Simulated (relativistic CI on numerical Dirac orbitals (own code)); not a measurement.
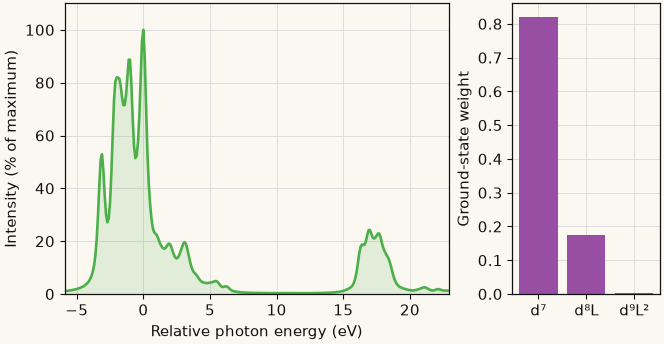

L₂,₃ X-ray absorption of nominal Ni³⁺ (d⁷) with Δ = 2.4, U_dd = 7.4, U_pd = 9.4, 10Dq = 0.8 (ligand 0.4), V(eg) = 1.6, V(t2g) = −0.85 eV, final-state hopping scaled by 1. Charge-transfer multiplet model of a cubic metal–ligand cluster, up to 2 ligand holes (L), atomic integrals computed for Dirac–Coulomb–Breit ions and scaled by 0.9, 20 K, Voigt broadening (Lorentzian 0.4 eV, Gaussian 0.3 eV). Energies are counted from the highest peak in the lower part of the range.

What does the figure show?

The main maxima lie at −3.1 eV (53), −2.0 eV (82), −1.1 eV (89), 0.0 eV (100), 1.9 eV (19), 3.1 eV (20), 17.0 eV (24) and 17.6 eV (23), heights in % of the largest. The features below about 11 eV belong to the L₃ edge, those above mostly to the L₂ edge. The ground state is 82 % d⁷ and 18 % d⁸L, with 7.18 d electrons and S = 1.50.
